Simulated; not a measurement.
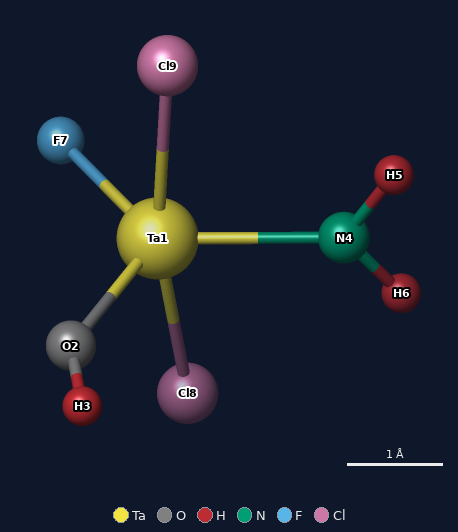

Fig. 1: The structure as given in the input (ball-and-stick view, seen at a tilt; atoms are numbered from 1 in the order of the input). Sticks mark near contacts.

# Molecular dynamics of TaNH3Cl2OF (part 1 of 3)

System: TaNH3Cl2OF.
Method: RKS PBE0-D4/def2-SVP.

It belongs to a series of runs on one base structure; here: dynamics from the start. Figures and captions count atoms from 1; the log counts them from 0 in places.

## Input
```yaml
crystal:
  periodic: [false, false, false]
  atoms:
    - { symbol: Ta, position_ang: [0.124537, -0.052128, 0.120925] }
    - { symbol: O, position_ang: [1.963783, -0.162471, -0.1748] }
    - { symbol: H, position_ang: [2.816413, -0.216412, 0.265815] }
    - { symbol: "N", position_ang: [-0.470221, -0.020459, 1.993537] }
    - { symbol: H, position_ang: [-0.743511, -0.849461, 2.512781] }
    - { symbol: H, position_ang: [-0.641351, 0.833011, 2.516852] }
    - { symbol: F, position_ang: [-1.00388, 0.018706, -1.382241] }
    - { symbol: Cl, position_ang: [0.071135, 2.292893, 0.278699] }
    - { symbol: Cl, position_ang: [-0.209806, -2.374478, 0.268733] }
basis:
  gaussian: { orbitals: def2-SVP }
hamiltonian:
  xc: pbe0
  dispersion: d4
md:
  timestep: 0.5
  n_steps: 150
  ensemble: nvt_langevin
  temperature: 3000.0
  initial_velocities: maxwell_boltzmann
  seed: 795624
  friction: 0.02
```

Hardware: 2 threads of Intel Xeon (Granite Rapids), 32 GiB of memory available, shared host.

Launch command:
```bash
dft run input.yaml --threads 2 --pin off --max-ram 3072MiB --backend cpu --events-out ev --progress --plain --runs-dir out
```

## Output
```
Engine: dft, x86_64-unknown-linux-gnu
Functional definition: PBE0
  parameter a = 0.25
  parameter kappa = 0.804
  parameter beta = 0.06672455060314922
  exchange = (1 - a)*pbe_x(kappa = kappa, mu = beta*pi^2/3) + a*exact_x
  correlation = pbe_c(beta = beta)
1298 factors; integrals over basis functions are off by at most 3.0e-4 eV
mean field evaluation 1: about -32867.7993 eV, gradient 7.9e1 eV
mean field evaluation 2: about -32772.8395 eV, gradient 2.1e2 eV
mean field evaluation 4: about -32879.3956 eV, gradient 1.3e1 eV
mean field evaluation 8: about -32879.8200 eV, gradient 9.0e-1 eV
mean field evaluation 16: about -32879.8218 eV, gradient 7.5e-5 eV
mean field -32879.82175449 eV, -1208.3111627340 hartree, gradient 7.7e-5 eV, S^2 0.000000; 0 other end points of the search recorded, 0 dependent functions left out
the calculation of the forces begins
reference -32879.82180230 eV, -1208.3111644907 hartree; 37, 37 occupied and 88, 88 virtual orbitals, 1298 factors
md step     0: t =     0.00 fs  T =  2666.7 K  F+E_penalty+E_count = -32880.02787218 eV  E_kin = 3.102240 eV  (30 SCF iters)
these checks for a lower state are left out or cut short: starts, cluster_reference, orbital_swaps, neighbouring_geometries, increment
1298 factors; integrals over basis functions are off by at most 3.7e-4 eV
mean field -32879.71409688 eV, -1208.3072063895 hartree, gradient 2.2e-5 eV, S^2 0.000000; 0 other end points of the search recorded, 0 dependent functions left out
the calculation of the forces begins
reference -32879.71414460 eV, -1208.3072081435 hartree; 37, 37 occupied and 88, 88 virtual orbitals, 1298 factors
md step     1: t =     0.50 fs  T =  2702.8 K  F+E_penalty+E_count = -32879.91971109 eV  E_kin = 3.144313 eV  (34 SCF iters, 3 dispersion substeps)
[... from here on the SCF iterations and repeated set-up lines of each step are left out, up to the last step ...]
md step     2: t =     1.00 fs  T =  2369.7 K  F+E_penalty+E_count = -32879.65714974 eV  E_kin = 2.756730 eV  (34 SCF iters, 3 dispersion substeps)
md step     3: t =     1.50 fs  T =  2012.4 K  F+E_penalty+E_count = -32879.32982840 eV  E_kin = 2.341151 eV  (34 SCF iters, 3 dispersion substeps)
md step     4: t =     2.00 fs  T =  1694.6 K  F+E_penalty+E_count = -32879.02939844 eV  E_kin = 1.971358 eV  (34 SCF iters, 3 dispersion substeps)
md step     5: t =     2.50 fs  T =  1601.2 K  F+E_penalty+E_count = -32878.82281292 eV  E_kin = 1.862776 eV  (34 SCF iters, 3 dispersion substeps)
md step     6: t =     3.00 fs  T =  1611.9 K  F+E_penalty+E_count = -32878.69883300 eV  E_kin = 1.875228 eV  (34 SCF iters, 3 dispersion substeps)
md step     7: t =     3.50 fs  T =  1549.2 K  F+E_penalty+E_count = -32878.63197634 eV  E_kin = 1.802301 eV  (34 SCF iters, 3 dispersion substeps)
md step     8: t =     4.00 fs  T =  1545.1 K  F+E_penalty+E_count = -32878.63871443 eV  E_kin = 1.797529 eV  (34 SCF iters, 3 dispersion substeps)
md step     9: t =     4.50 fs  T =  1544.0 K  F+E_penalty+E_count = -32878.72147971 eV  E_kin = 1.796141 eV  (34 SCF iters, 3 dispersion substeps)
md step    10: t =     5.00 fs  T =  1595.0 K  F+E_penalty+E_count = -32878.87335667 eV  E_kin = 1.855538 eV  (34 SCF iters, 3 dispersion substeps)
md step    11: t =     5.50 fs  T =  1658.8 K  F+E_penalty+E_count = -32879.07869472 eV  E_kin = 1.929714 eV  (34 SCF iters, 3 dispersion substeps)
md step    12: t =     6.00 fs  T =  1967.0 K  F+E_penalty+E_count = -32879.27455211 eV  E_kin = 2.288262 eV  (34 SCF iters, 3 dispersion substeps)
md step    13: t =     6.50 fs  T =  2192.6 K  F+E_penalty+E_count = -32879.35873832 eV  E_kin = 2.550786 eV  (34 SCF iters, 3 dispersion substeps)
md step    14: t =     7.00 fs  T =  2096.7 K  F+E_penalty+E_count = -32879.21673578 eV  E_kin = 2.439139 eV  (34 SCF iters, 3 dispersion substeps)
md step    15: t =     7.50 fs  T =  1690.2 K  F+E_penalty+E_count = -32878.85540118 eV  E_kin = 1.966223 eV  (33 SCF iters, 3 dispersion substeps)
md step    16: t =     8.00 fs  T =  1287.7 K  F+E_penalty+E_count = -32878.55835681 eV  E_kin = 1.498063 eV  (34 SCF iters, 3 dispersion substeps)
md step    17: t =     8.50 fs  T =  1242.0 K  F+E_penalty+E_count = -32878.55525732 eV  E_kin = 1.444876 eV  (31 SCF iters, 3 dispersion substeps)
md step    18: t =     9.00 fs  T =  1481.6 K  F+E_penalty+E_count = -32878.77767239 eV  E_kin = 1.723630 eV  (34 SCF iters, 3 dispersion substeps)
md step    19: t =     9.50 fs  T =  1748.7 K  F+E_penalty+E_count = -32878.99297346 eV  E_kin = 2.034304 eV  (34 SCF iters, 3 dispersion substeps)
md step    20: t =    10.00 fs  T =  1921.5 K  F+E_penalty+E_count = -32879.08664273 eV  E_kin = 2.235312 eV  (34 SCF iters, 3 dispersion substeps)
md step    21: t =    10.50 fs  T =  2008.1 K  F+E_penalty+E_count = -32879.07003340 eV  E_kin = 2.336098 eV  (34 SCF iters, 3 dispersion substeps)
md step    22: t =    11.00 fs  T =  1787.0 K  F+E_penalty+E_count = -32878.95752034 eV  E_kin = 2.078892 eV  (34 SCF iters, 3 dispersion substeps)
md step    23: t =    11.50 fs  T =  1604.2 K  F+E_penalty+E_count = -32878.78874939 eV  E_kin = 1.866220 eV  (34 SCF iters, 3 dispersion substeps)
md step    24: t =    12.00 fs  T =  1394.6 K  F+E_penalty+E_count = -32878.60336249 eV  E_kin = 1.622408 eV  (34 SCF iters, 3 dispersion substeps)
md step    25: t =    12.50 fs  T =  1417.3 K  F+E_penalty+E_count = -32878.42248041 eV  E_kin = 1.648748 eV  (34 SCF iters, 3 dispersion substeps)
md step    26: t =    13.00 fs  T =  1183.0 K  F+E_penalty+E_count = -32878.26785926 eV  E_kin = 1.376253 eV  (34 SCF iters, 3 dispersion substeps)
md step    27: t =    13.50 fs  T =  1149.3 K  F+E_penalty+E_count = -32878.20100897 eV  E_kin = 1.337054 eV  (34 SCF iters, 3 dispersion substeps)
md step    28: t =    14.00 fs  T =  1198.1 K  F+E_penalty+E_count = -32878.25184754 eV  E_kin = 1.393827 eV  (34 SCF iters, 3 dispersion substeps)
md step    29: t =    14.50 fs  T =  1325.0 K  F+E_penalty+E_count = -32878.39169063 eV  E_kin = 1.541369 eV  (35 SCF iters, 3 dispersion substeps)
md step    30: t =    15.00 fs  T =  1551.2 K  F+E_penalty+E_count = -32878.57968499 eV  E_kin = 1.804607 eV  (35 SCF iters, 3 dispersion substeps)
md step    31: t =    15.50 fs  T =  1781.8 K  F+E_penalty+E_count = -32878.74992241 eV  E_kin = 2.072832 eV  (34 SCF iters, 3 dispersion substeps)
md step    32: t =    16.00 fs  T =  1665.0 K  F+E_penalty+E_count = -32878.78079569 eV  E_kin = 1.936945 eV  (34 SCF iters, 3 dispersion substeps)
md step    33: t =    16.50 fs  T =  1487.9 K  F+E_penalty+E_count = -32878.64465852 eV  E_kin = 1.730941 eV  (34 SCF iters, 3 dispersion substeps)
md step    34: t =    17.00 fs  T =  1187.3 K  F+E_penalty+E_count = -32878.41465184 eV  E_kin = 1.381267 eV  (35 SCF iters, 3 dispersion substeps)
md step    35: t =    17.50 fs  T =  1214.7 K  F+E_penalty+E_count = -32878.22037940 eV  E_kin = 1.413054 eV  (34 SCF iters, 3 dispersion substeps)
md step    36: t =    18.00 fs  T =  1283.7 K  F+E_penalty+E_count = -32878.15481237 eV  E_kin = 1.493369 eV  (33 SCF iters, 3 dispersion substeps)
md step    37: t =    18.50 fs  T =  1337.1 K  F+E_penalty+E_count = -32878.22373731 eV  E_kin = 1.555533 eV  (34 SCF iters, 3 dispersion substeps)
md step    38: t =    19.00 fs  T =  1598.3 K  F+E_penalty+E_count = -32878.32141468 eV  E_kin = 1.859390 eV  (34 SCF iters, 3 dispersion substeps)
md step    39: t =    19.50 fs  T =  1384.8 K  F+E_penalty+E_count = -32878.35534503 eV  E_kin = 1.610963 eV  (34 SCF iters, 3 dispersion substeps)
md step    40: t =    20.00 fs  T =  1329.8 K  F+E_penalty+E_count = -32878.34046522 eV  E_kin = 1.546966 eV  (34 SCF iters, 3 dispersion substeps)
md step    41: t =    20.50 fs  T =  1439.9 K  F+E_penalty+E_count = -32878.28731486 eV  E_kin = 1.675051 eV  (34 SCF iters, 3 dispersion substeps)
md step    42: t =    21.00 fs  T =  1328.6 K  F+E_penalty+E_count = -32878.20409971 eV  E_kin = 1.545577 eV  (34 SCF iters, 3 dispersion substeps)
md step    43: t =    21.50 fs  T =  1330.4 K  F+E_penalty+E_count = -32878.10580214 eV  E_kin = 1.547731 eV  (34 SCF iters, 3 dispersion substeps)
md step    44: t =    22.00 fs  T =  1244.3 K  F+E_penalty+E_count = -32878.00372556 eV  E_kin = 1.447525 eV  (34 SCF iters, 3 dispersion substeps)
md step    45: t =    22.50 fs  T =  1168.8 K  F+E_penalty+E_count = -32877.92760151 eV  E_kin = 1.359750 eV  (34 SCF iters, 3 dispersion substeps)
md step    46: t =    23.00 fs  T =  1296.7 K  F+E_penalty+E_count = -32877.90431709 eV  E_kin = 1.508454 eV  (34 SCF iters, 3 dispersion substeps)
md step    47: t =    23.50 fs  T =  1388.5 K  F+E_penalty+E_count = -32877.94427000 eV  E_kin = 1.615288 eV  (35 SCF iters, 3 dispersion substeps)
md step    48: t =    24.00 fs  T =  1734.0 K  F+E_penalty+E_count = -32878.05966965 eV  E_kin = 2.017269 eV  (35 SCF iters, 3 dispersion substeps)
md step    49: t =    24.50 fs  T =  2012.0 K  F+E_penalty+E_count = -32878.22386821 eV  E_kin = 2.340627 eV  (35 SCF iters, 3 dispersion substeps)
md step    50: t =    25.00 fs  T =  2064.4 K  F+E_penalty+E_count = -32878.39106309 eV  E_kin = 2.401643 eV  (36 SCF iters, 3 dispersion substeps)
md step    51: t =    25.50 fs  T =  2274.6 K  F+E_penalty+E_count = -32878.49825227 eV  E_kin = 2.646166 eV  (36 SCF iters, 3 dispersion substeps)
md step    52: t =    26.00 fs  T =  2338.7 K  F+E_penalty+E_count = -32878.48082712 eV  E_kin = 2.720690 eV  (36 SCF iters, 3 dispersion substeps)
md step    53: t =    26.50 fs  T =  2322.2 K  F+E_penalty+E_count = -32878.34190868 eV  E_kin = 2.701526 eV  (36 SCF iters, 3 dispersion substeps)
md step    54: t =    27.00 fs  T =  2247.5 K  F+E_penalty+E_count = -32878.14428798 eV  E_kin = 2.614621 eV  (36 SCF iters, 3 dispersion substeps)
md step    55: t =    27.50 fs  T =  2400.0 K  F+E_penalty+E_count = -32878.02067977 eV  E_kin = 2.792015 eV  (32 SCF iters, 3 dispersion substeps)
md step    56: t =    28.00 fs  T =  2313.5 K  F+E_penalty+E_count = -32878.02937110 eV  E_kin = 2.691418 eV  (35 SCF iters, 3 dispersion substeps)
md step    57: t =    28.50 fs  T =  2234.8 K  F+E_penalty+E_count = -32878.10716246 eV  E_kin = 2.599889 eV  (36 SCF iters, 3 dispersion substeps)
md step    58: t =    29.00 fs  T =  2373.7 K  F+E_penalty+E_count = -32878.22226838 eV  E_kin = 2.761395 eV  (37 SCF iters, 3 dispersion substeps)
md step    59: t =    29.50 fs  T =  2372.8 K  F+E_penalty+E_count = -32878.30177242 eV  E_kin = 2.760412 eV  (36 SCF iters, 3 dispersion substeps)
md step    60: t =    30.00 fs  T =  2358.3 K  F+E_penalty+E_count = -32878.27789249 eV  E_kin = 2.743524 eV  (37 SCF iters, 3 dispersion substeps)
md step    61: t =    30.50 fs  T =  2348.4 K  F+E_penalty+E_count = -32878.12980639 eV  E_kin = 2.732036 eV  (37 SCF iters, 3 dispersion substeps)
md step    62: t =    31.00 fs  T =  1777.9 K  F+E_penalty+E_count = -32877.91611980 eV  E_kin = 2.068322 eV  (37 SCF iters, 3 dispersion substeps)
md step    63: t =    31.50 fs  T =  1798.1 K  F+E_penalty+E_count = -32877.70622846 eV  E_kin = 2.091762 eV  (36 SCF iters, 3 dispersion substeps)
md step    64: t =    32.00 fs  T =  1784.3 K  F+E_penalty+E_count = -32877.54148464 eV  E_kin = 2.075701 eV  (37 SCF iters, 3 dispersion substeps)
md step    65: t =    32.50 fs  T =  1627.7 K  F+E_penalty+E_count = -32877.45747476 eV  E_kin = 1.893552 eV  (35 SCF iters, 3 dispersion substeps)
md step    66: t =    33.00 fs  T =  1700.0 K  F+E_penalty+E_count = -32877.44684533 eV  E_kin = 1.977729 eV  (36 SCF iters, 3 dispersion substeps)
md step    67: t =    33.50 fs  T =  1628.0 K  F+E_penalty+E_count = -32877.49825230 eV  E_kin = 1.893952 eV  (36 SCF iters, 3 dispersion substeps)
md step    68: t =    34.00 fs  T =  1931.6 K  F+E_penalty+E_count = -32877.62398500 eV  E_kin = 2.247103 eV  (35 SCF iters, 3 dispersion substeps)
md step    69: t =    34.50 fs  T =  1968.7 K  F+E_penalty+E_count = -32877.80589637 eV  E_kin = 2.290250 eV  (37 SCF iters, 3 dispersion substeps)
md step    70: t =    35.00 fs  T =  1980.8 K  F+E_penalty+E_count = -32878.02939504 eV  E_kin = 2.304390 eV  (37 SCF iters, 3 dispersion substeps)
md step    71: t =    35.50 fs  T =  2361.9 K  F+E_penalty+E_count = -32878.24693145 eV  E_kin = 2.747717 eV  (37 SCF iters, 3 dispersion substeps)
md step    72: t =    36.00 fs  T =  2531.3 K  F+E_penalty+E_count = -32878.35846761 eV  E_kin = 2.944774 eV  (37 SCF iters, 3 dispersion substeps)
md step    73: t =    36.50 fs  T =  2443.1 K  F+E_penalty+E_count = -32878.31153629 eV  E_kin = 2.842202 eV  (32 SCF iters, 3 dispersion substeps)
md step    74: t =    37.00 fs  T =  2482.2 K  F+E_penalty+E_count = -32878.14842316 eV  E_kin = 2.887693 eV  (37 SCF iters, 3 dispersion substeps)
md step    75: t =    37.50 fs  T =  2344.9 K  F+E_penalty+E_count = -32877.96275443 eV  E_kin = 2.727969 eV  (36 SCF iters, 3 dispersion substeps)
md step    76: t =    38.00 fs  T =  2164.7 K  F+E_penalty+E_count = -32877.84125332 eV  E_kin = 2.518254 eV  (35 SCF iters, 3 dispersion substeps)
md step    77: t =    38.50 fs  T =  2008.4 K  F+E_penalty+E_count = -32877.82949000 eV  E_kin = 2.336400 eV  (36 SCF iters, 3 dispersion substeps)
md step    78: t =    39.00 fs  T =  2034.4 K  F+E_penalty+E_count = -32877.91049977 eV  E_kin = 2.366683 eV  (36 SCF iters, 3 dispersion substeps)
md step    79: t =    39.50 fs  T =  2039.5 K  F+E_penalty+E_count = -32878.03002768 eV  E_kin = 2.372624 eV  (35 SCF iters, 3 dispersion substeps)
md step    80: t =    40.00 fs  T =  2149.9 K  F+E_penalty+E_count = -32878.12246845 eV  E_kin = 2.501007 eV  (36 SCF iters, 3 dispersion substeps)
md step    81: t =    40.50 fs  T =  2018.0 K  F+E_penalty+E_count = -32878.15806236 eV  E_kin = 2.347672 eV  (36 SCF iters, 3 dispersion substeps)
md step    82: t =    41.00 fs  T =  1976.0 K  F+E_penalty+E_count = -32878.16013823 eV  E_kin = 2.298703 eV  (34 SCF iters, 3 dispersion substeps)
md step    83: t =    41.50 fs  T =  1951.6 K  F+E_penalty+E_count = -32878.14355449 eV  E_kin = 2.270376 eV  (35 SCF iters, 3 dispersion substeps)
md step    84: t =    42.00 fs  T =  1740.4 K  F+E_penalty+E_count = -32878.11970551 eV  E_kin = 2.024696 eV  (34 SCF iters, 3 dispersion substeps)
md step    85: t =    42.50 fs  T =  2043.7 K  F+E_penalty+E_count = -32878.13833317 eV  E_kin = 2.377469 eV  (36 SCF iters, 3 dispersion substeps)
md step    86: t =    43.00 fs  T =  2189.1 K  F+E_penalty+E_count = -32878.21250624 eV  E_kin = 2.546650 eV  (36 SCF iters, 3 dispersion substeps)
md step    87: t =    43.50 fs  T =  2350.0 K  F+E_penalty+E_count = -32878.31672516 eV  E_kin = 2.733889 eV  (36 SCF iters, 3 dispersion substeps)
md step    88: t =    44.00 fs  T =  2374.7 K  F+E_penalty+E_count = -32878.42976327 eV  E_kin = 2.762548 eV  (36 SCF iters, 3 dispersion substeps)
md step    89: t =    44.50 fs  T =  2546.7 K  F+E_penalty+E_count = -32878.53276766 eV  E_kin = 2.962714 eV  (37 SCF iters, 3 dispersion substeps)
md step    90: t =    45.00 fs  T =  2854.1 K  F+E_penalty+E_count = -32878.61294469 eV  E_kin = 3.320277 eV  (37 SCF iters, 3 dispersion substeps)
md step    91: t =    45.50 fs  T =  2862.2 K  F+E_penalty+E_count = -32878.66221854 eV  E_kin = 3.329690 eV  (33 SCF iters, 3 dispersion substeps)
md step    92: t =    46.00 fs  T =  3007.2 K  F+E_penalty+E_count = -32878.70343964 eV  E_kin = 3.498399 eV  (36 SCF iters, 3 dispersion substeps)
```

The PBE0-D4/def2-SVP dynamics run behind this (9 atoms in its input) took 9 min of wall time on 2 threads of Intel Xeon 6975P-C (Granite Rapids). The machine was shared, so the time is rough. The program was a development build.
